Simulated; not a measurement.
Run report: CH5AlFN, geometry relaxation

CH5AlFN, computed with RKS PBE0/def2-SVP.

The input holds or restrains some coordinates. It belongs to a series of runs on one base structure; here: pulled along the bonds that form and break, towards end B. Figures and captions count atoms from 1; the log counts them from 0 in places.

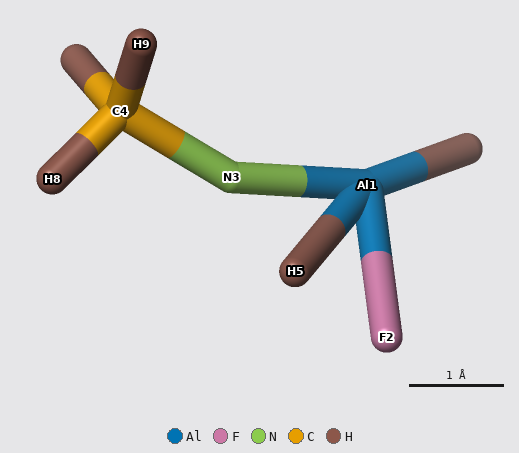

The input geometry (stick view, seen at a tilt; atoms are numbered from 1 in the order of the input). Sticks mark near contacts. Bond lengths as drawn: Al–F 2.11 Å, Al–H 1.53 to 1.90 Å, Al–N 1.72 Å, C–H 1.09 Å and C–N 1.45 Å.

**Input file**
```yaml
crystal:
  periodic: [false, false, false]
  atoms:
    - { symbol: Al, position_ang: [-1.0977, -0.9945, 0.8064] }
    - { symbol: F, position_ang: [-0.4728, -2.2706, -0.7542] }
    - { symbol: "N", position_ang: [0.1105, -0.0521, 0.0192] }
    - { symbol: C, position_ang: [0.7698, 1.2094, -0.2345] }
    - { symbol: H, position_ang: [0.0197, -1.1636, -0.7229] }
    - { symbol: H, position_ang: [-2.2073, -1.3598, 1.7972] }
    - { symbol: H, position_ang: [0.905, 1.7803, 0.6861] }
    - { symbol: H, position_ang: [1.7599, 1.0182, -0.656] }
    - { symbol: H, position_ang: [0.213, 1.8326, -0.9413] }
basis:
  gaussian: { orbitals: def2-SVP }
hamiltonian:
  xc: pbe0
relax:
  f_tol: 0.15
  max_steps: 25
  restrain:
    - { distance: [4, 1], at: 0.88, k: 30.0 }
    - { distance: [0, 1], at: 3.08, k: 30.0 }
    - { distance: [4, 2], at: 2.32, k: 30.0 }
```

Machine: 2 threads of Arm Neoverse V1, 24 GiB of memory available, shared host.

Launch command:
```bash
dft run input.yaml --threads 2 --pin off --max-ram 3072MiB --backend cpu --events-out ev --progress --plain --runs-dir out
```

**What the program printed**
```
The last accepted step is kept in [file] (removed where the run ends without a failure and the disk answers)
Engine: dft, aarch64-unknown-linux-gnu
Functional definition: PBE0
  parameter a = 0.25
  parameter kappa = 0.804
  parameter beta = 0.06672455060314922
  exchange = (1 - a)*pbe_x(kappa = kappa, mu = beta*pi^2/3) + a*exact_x
  correlation = pbe_c(beta = beta)
913 factors; integrals over basis functions are off by at most 3.6e-4 eV
mean field evaluation 1: about -11898.0061 eV, gradient 6.2e1 eV
mean field evaluation 2: about -11853.5799 eV, gradient 1.3e2 eV
mean field evaluation 4: about -11906.5557 eV, gradient 1.2e1 eV
mean field evaluation 8: about -11906.8249 eV, gradient 2.4e-1 eV
mean field evaluation 16: about -11906.8251 eV, gradient 1.0e-5 eV
mean field -11906.82506358 eV, -437.5677503508 hartree, gradient 1.0e-5 eV, S^2 0.000000; 0 other end points of the search recorded, 0 dependent functions left out
the calculation of the forces begins
reference -11906.82509218 eV, -437.5677514019 hartree; 20, 20 occupied and 65, 65 virtual orbitals, 913 factors
relax step   1: F+E_penalty+E_count = -11906.82506358 eV  Δ(F+E_penalty+E_count) = +0.000e0 eV  max|allowed force component| = 1.950e0 eV/Å  E_restraint = 30.17043673 eV  max|allowed force component, restraints' pulls added| = 3.155e1 eV/Å  Δτ_max = 0.0000 Å  (27 SCF iters, accepted)
  distance H 4 - F 1 = 1.2120 Å
  distance Al 0 - F 1 = 2.1105 Å
  distance H 4 - N 2 = 1.3395 Å
these checks for a lower state are left out or cut short: starts, cluster_reference, orbital_swaps, neighbouring_geometries, increment
913 factors; integrals over basis functions are off by at most 4.6e-4 eV
mean field -11905.87688521 eV, -437.5329054384 hartree, gradient 1.9e-5 eV, S^2 0.000000; 0 other end points of the search recorded, 0 dependent functions left out
the calculation of the forces begins
reference -11905.87691322 eV, -437.5329064676 hartree; 20, 20 occupied and 65, 65 virtual orbitals, 913 factors
relax step   2: F+E_penalty+E_count = -11905.87688521 eV  Δ(F+E_penalty+E_count) = +9.482e-1 eV  max|allowed force component| = 3.090e0 eV/Å  E_restraint = 13.17003125 eV  max|allowed force component, restraints' pulls added| = 2.304e1 eV/Å  Δτ_max = 0.1948 Å  (36 SCF iters, accepted)
  distance H 4 - F 1 = 1.0980 Å
  distance Al 0 - F 1 = 2.4440 Å
  distance H 4 - N 2 = 1.6673 Å
these checks for a lower state are left out or cut short: starts, cluster_reference, orbital_swaps, neighbouring_geometries, increment
913 factors; integrals over basis functions are off by at most 3.4e-4 eV
mean field evaluation 32: about -11905.6339 eV, gradient 2.5e-5 eV
mean field -11905.63389694 eV, -437.5239757841 hartree, gradient 2.5e-5 eV, S^2 0.000000; 0 other end points of the search recorded, 0 dependent functions left out
the calculation of the forces begins
reference -11905.63392492 eV, -437.5239768124 hartree; 20, 20 occupied and 65, 65 virtual orbitals, 913 factors
relax step   3: F+E_penalty+E_count = -11905.63389694 eV  Δ(F+E_penalty+E_count) = +2.430e-1 eV  max|allowed force component| = 3.501e0 eV/Å  E_restraint = 3.89146504 eV  max|allowed force component, restraints' pulls added| = 9.850e0 eV/Å  Δτ_max = 0.1949 Å  (36 SCF iters, accepted)
  distance H 4 - F 1 = 0.9476 Å
  distance Al 0 - F 1 = 2.7139 Å
  distance H 4 - N 2 = 1.9724 Å
these checks for a lower state are left out or cut short: starts, cluster_reference, orbital_swaps, neighbouring_geometries, increment
913 factors; integrals over basis functions are off by at most 3.0e-4 eV
mean field -11905.57157736 eV, -437.5216855816 hartree, gradient 6.6e-6 eV, S^2 0.000000; 0 other end points of the search recorded, 0 dependent functions left out
the calculation of the forces begins
reference -11905.57160579 eV, -437.5216866264 hartree; 20, 20 occupied and 65, 65 virtual orbitals, 913 factors
relax step   4: F+E_penalty+E_count = -11905.57157736 eV  Δ(F+E_penalty+E_count) = +6.232e-2 eV  max|allowed force component| = 2.897e0 eV/Å  E_restraint = 0.09155284 eV  max|allowed force component, restraints' pulls added| = 3.308e0 eV/Å  Δτ_max = 0.1943 Å  (30 SCF iters, accepted)
  distance H 4 - F 1 = 0.8903 Å
  distance Al 0 - F 1 = 3.0231 Å
  distance H 4 - N 2 = 2.2674 Å
these checks for a lower state are left out or cut short: starts, cluster_reference, orbital_swaps, neighbouring_geometries, increment
913 factors; integrals over basis functions are off by at most 3.1e-4 eV
mean field -11905.64838132 eV, -437.5245080753 hartree, gradient 1.2e-5 eV, S^2 0.000000; 0 other end points of the search recorded, 0 dependent functions left out
the calculation of the forces begins
reference -11905.64840962 eV, -437.5245091152 hartree; 20, 20 occupied and 65, 65 virtual orbitals, 913 factors
relax step   5: F+E_penalty+E_count = -11905.64838132 eV  Δ(F+E_penalty+E_count) = -7.680e-2 eV  max|allowed force component| = 1.037e0 eV/Å  E_restraint = 0.04524370 eV  max|allowed force component, restraints' pulls added| = 6.748e-1 eV/Å  Δτ_max = 0.1850 Å  (31 SCF iters, accepted)
  distance H 4 - F 1 = 0.9164 Å
  distance Al 0 - F 1 = 3.0466 Å
  distance H 4 - N 2 = 2.2960 Å
these checks for a lower state are left out or cut short: starts, cluster_reference, orbital_swaps, neighbouring_geometries, increment
913 factors; integrals over basis functions are off by at most 3.2e-4 eV
mean field -11905.71183164 eV, -437.5268398314 hartree, gradient 1.1e-5 eV, S^2 0.000000; 0 other end points of the search recorded, 0 dependent functions left out
the calculation of the forces begins
reference -11905.71186015 eV, -437.5268408790 hartree; 20, 20 occupied and 65, 65 virtual orbitals, 913 factors
relax step   6: F+E_penalty+E_count = -11905.71183164 eV  Δ(F+E_penalty+E_count) = -6.345e-2 eV  max|allowed force component| = 7.082e-1 eV/Å  E_restraint = 0.04026548 eV  max|allowed force component, restraints' pulls added| = 1.010e0 eV/Å  Δτ_max = 0.1949 Å  (30 SCF iters, accepted)
  distance H 4 - F 1 = 0.9263 Å
  distance Al 0 - F 1 = 3.0659 Å
  distance H 4 - N 2 = 2.3015 Å
these checks for a lower state are left out or cut short: starts, cluster_reference, orbital_swaps, neighbouring_geometries, increment
913 factors; integrals over basis functions are off by at most 3.3e-4 eV
mean field -11905.72266286 eV, -437.5272378713 hartree, gradient 1.3e-5 eV, S^2 0.000000; 0 other end points of the search recorded, 0 dependent functions left out
the calculation of the forces begins
reference -11905.72269098 eV, -437.5272389048 hartree; 20, 20 occupied and 65, 65 virtual orbitals, 913 factors
relax step   7: F+E_penalty+E_count = -11905.72266286 eV  Δ(F+E_penalty+E_count) = -1.083e-2 eV  max|allowed force component| = 1.178e0 eV/Å  E_restraint = 0.02101919 eV  max|allowed force component, restraints' pulls added| = 8.462e-2 eV/Å  Δτ_max = 0.1106 Å  (30 SCF iters, accepted)
  distance H 4 - F 1 = 0.9159 Å
  distance Al 0 - F 1 = 3.0734 Å
  distance H 4 - N 2 = 2.3116 Å
913 factors; integrals over basis functions are off by at most 3.3e-4 eV
mean field evaluation 64: about -11808.7514 eV, gradient 1.6e2 eV
```

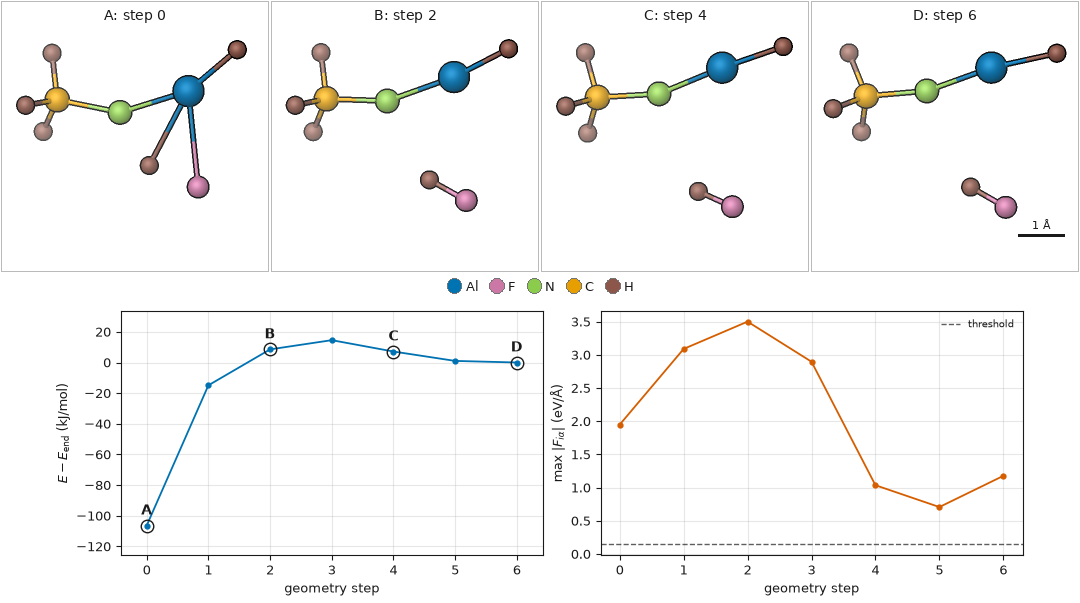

Frames of the restrained relaxation (ball-and-stick view, seen at a tilt) above the curves, on which the letters mark them (the first geometry is step 0 here and step 1 in the log).

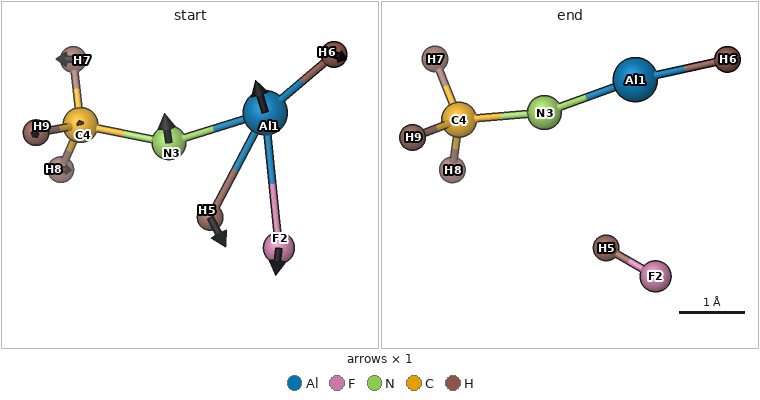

Before (left) and after (right) the restrained relaxation, at one scale (ball-and-stick view, seen at a tilt). The black arrows give the displacements, at true length. The largest moves after the best rigid fit, 0.54 Å, are those of Al1 and H5. Largest moves by element: Al 0.54 Å, H 0.54 Å, N 0.49 Å, F 0.45 Å, C 0.08 Å. Distances before and after: Al1–F2 2.111 → 3.073 Å, Al1–H5 1.902 → 2.691 Å, F2–H5 1.212 → 0.916 Å, Al1–N3 1.723 → 1.636 Å. New bonds form: F2–H5 (1.21 → 0.92 Å). Among the angles that change: Al1–N3–C4 151.3° → 165.6°, N3–Al1–H6 159.1° → 172.5°, N3–C4–H8 109.2° → 112.8°. Over 6 geometry steps the energy rises by 106.4 kJ/mol. The largest force component goes from 1.9 to 1.2 eV/Å. (Atoms are counted from 1 in the order of the input.)

```
mean field -11905.72266286 eV, -437.5272378713 hartree, gradient 1.3e-5 eV, S^2 0.000000; 1 other end points of the search recorded, 0 dependent functions left out
the calculation of the forces begins
reference -11905.72269098 eV, -437.5272389048 hartree; 20, 20 occupied and 65, 65 virtual orbitals, 913 factors
Total energy: -11905.72269098 eV, -437.5272389048 hartree
Atom 0 at    -1.218319    -0.592984     1.147812 Å, force     0.063371    -0.204958    -0.136948 eV/Å
Atom 1 at    -0.326972    -2.455525    -1.128613 Å, force    -0.437222    -0.820670     0.026048 eV/Å
Atom 2 at    -0.085653     0.261267     0.332682 Å, force     0.024666    -0.187777    -0.195403 eV/Å
Atom 3 at     0.766323     1.265700    -0.175860 Å, force    -0.032114     0.062273     0.013450 eV/Å
Atom 4 at     0.005882    -1.608844    -1.022966 Å, force     0.372512     1.177742     0.285681 eV/Å
Atom 5 at    -2.212159    -1.576164     1.845943 Å, force     0.009991     0.041110    -0.002214 eV/Å
Atom 6 at     1.057823     2.012382     0.590243 Å, force    -0.007665    -0.020300    -0.050667 eV/Å
Atom 7 at     1.713477     0.859311    -0.583631 Å, force    -0.010020    -0.048930     0.032410 eV/Å
Atom 8 at     0.299699     1.834757    -1.005611 Å, force     0.016481     0.001509     0.027643 eV/Å
Dipole moment:    -0.222484     0.214230     0.353001 e Å
```

**Trajectory as extended XYZ (Å, eV, eV/Å), 7 frames, from step=1 to step=7**
```
9
Properties=species:S:1:pos:R:3:forces:R:3 step=1 energy=-11906.82506
Al   -1.0977   -0.9945    0.8064    1.3529  -0.5090  -1.8379
F    -0.4728   -2.2706   -0.7542   -1.1042   0.6250   1.5883
N     0.1105   -0.0521    0.0192   -0.8130  -1.1575  -0.5464
C     0.7698    1.2094   -0.2345   -0.3503  -1.2592   0.1444
H     0.0197   -1.1636   -0.7229    0.9830   1.9499   0.4750
H    -2.2073   -1.3598    1.7972   -0.3625  -0.2875   0.3112
H     0.9050    1.7803    0.6861    0.0553   0.2576   0.2781
H     1.7599    1.0182   -0.6560    0.3674   0.1380  -0.1664
H     0.2130    1.8326   -0.9413   -0.1285   0.2426  -0.2463
9
Properties=species:S:1:pos:R:3:forces:R:3 step=2 energy=-11905.87688
Al   -1.1257   -0.8723    0.9201    2.5500   1.0803  -2.2432
F    -0.4073   -2.3509   -0.8884    0.1445   2.3439   1.0588
N     0.0962    0.0473    0.1134   -2.2058  -3.0902   0.0814
C     0.7755    1.2253   -0.2300   -0.0255  -0.1346   0.3972
H    -0.0013   -1.3332   -0.8164   -0.2987  -0.7630   0.3422
H    -2.2216   -1.3618    1.8129   -0.7895  -0.6008   0.6038
H     0.9091    1.7911    0.6894    0.3689   0.8101   0.1767
H     1.7634    1.0180   -0.6569    0.3086   0.0502  -0.1634
H     0.2118    1.8365   -0.9441   -0.0523   0.3041  -0.2535
9
Properties=species:S:1:pos:R:3:forces:R:3 step=3 energy=-11905.63390
Al   -1.1421   -0.7544    1.0169    2.5610   1.6443  -1.9102
F    -0.3462   -2.3918   -0.9957   -0.3689  -0.0646   0.3603
N     0.0736    0.1259    0.1994   -2.7748  -3.5014   0.7367
C     0.7777    1.2343   -0.2231    0.2554   0.6291   0.3140
H    -0.0232   -1.5056   -0.9048    0.3288   0.6730   0.1804
H    -2.2342   -1.3718    1.8220   -0.8183  -0.7033   0.5834
H     0.9169    1.8066    0.6900    0.6120   1.1371   0.0506
H     1.7653    1.0168   -0.6582    0.1799  -0.0874  -0.1120
H     0.2122    1.8399   -0.9465    0.0250   0.2731  -0.2032
9
Properties=species:S:1:pos:R:3:forces:R:3 step=4 energy=-11905.57158
Al   -1.1561   -0.6203    1.1175    0.4338   0.1462  -0.4303
F    -0.3150   -2.4850   -1.1085   -1.1199  -2.5431  -0.1138
N     0.0213    0.1871    0.2951   -0.8640  -1.4163  -0.1790
C     0.7761    1.2526   -0.2001    0.0712   0.4594   0.3463
H     0.0019   -1.6573   -1.0236    1.0858   2.8974   0.4318
H    -2.2702   -1.4110    1.8476   -0.0731  -0.1740   0.0819
H     0.9634    1.8814    0.6784    0.5130   0.7719  -0.2192
H     1.7563    1.0011   -0.6574   -0.1174  -0.2267   0.0968
H     0.2224    1.8513   -0.9491    0.0706   0.0853  -0.0143
9
Properties=species:S:1:pos:R:3:forces:R:3 step=5 energy=-11905.64838
Al   -1.1979   -0.6072    1.1658    0.3147   0.0264  -0.4360
F    -0.3384   -2.3850   -1.1542   -0.5333  -0.8175  -0.0202
N    -0.0267    0.1822    0.3236   -0.4371  -0.7670  -0.1691
C     0.7548    1.2271   -0.1957    0.0169   0.2509   0.3396
H     0.1811   -1.6355   -1.0637    0.3345   1.0370   0.3756
H    -2.3007   -1.4161    1.9068   -0.0112  -0.1156   0.0392
H     0.9961    1.9019    0.6407    0.3603   0.4622  -0.2271
H     1.7139    0.9138   -0.6599   -0.0850  -0.1208   0.0976
H     0.2179    1.8187   -0.9634    0.0402   0.0444   0.0004
9
Properties=species:S:1:pos:R:3:forces:R:3 step=6 energy=-11905.71183
Al   -1.1754   -0.6268    1.1074   -0.0183  -0.1047  -0.0718
F    -0.3406   -2.5210   -1.1543   -0.2643  -0.2667   0.1436
N    -0.0173    0.2186    0.3165   -0.1478  -0.2948  -0.2083
C     0.7710    1.2846   -0.1719    0.0401  -0.1634  -0.0919
H     0.0097   -1.6809   -0.9827    0.2564   0.7082   0.1584
H    -2.2621   -1.4775    1.8418    0.0729  -0.0450  -0.0360
H     1.0476    1.9856    0.6330    0.0850   0.1666   0.0002
H     1.7200    0.9467   -0.6370   -0.0380  -0.0401   0.0685
H     0.2471    1.8706   -0.9528    0.0139   0.0399   0.0371
9
Properties=species:S:1:pos:R:3:forces:R:3 step=7 energy=-11905.72266
Al   -1.2183   -0.5930    1.1478    0.0634  -0.2050  -0.1369
F    -0.3270   -2.4555   -1.1286   -0.4372  -0.8207   0.0260
N    -0.0857    0.2613    0.3327    0.0247  -0.1878  -0.1954
C     0.7663    1.2657   -0.1759   -0.0321   0.0623   0.0135
H     0.0059   -1.6088   -1.0230    0.3725   1.1777   0.2857
H    -2.2122   -1.5762    1.8459    0.0100   0.0411  -0.0022
H     1.0578    2.0124    0.5902   -0.0077  -0.0203  -0.0507
H     1.7135    0.8593   -0.5836   -0.0100  -0.0489   0.0324
H     0.2997    1.8348   -1.0056    0.0165   0.0015   0.0276
```

**Results in brief**

```json
{"quantity": "outcome", "value": "converged under the restraints of the input"}
{"quantity": "total energy", "value": "−11905.7227 eV"}
{"quantity": "mean-field energy", "value": "−11905.7227 eV"}
{"quantity": "largest force (length of the vector) at the end, held atoms and coordinates included", "value": "1.268 eV/Å"}
{"quantity": "wall time", "value": "17 s (CPU time 32 s)"}
{"quantity": "peak memory", "value": "0.16 GiB"}
```
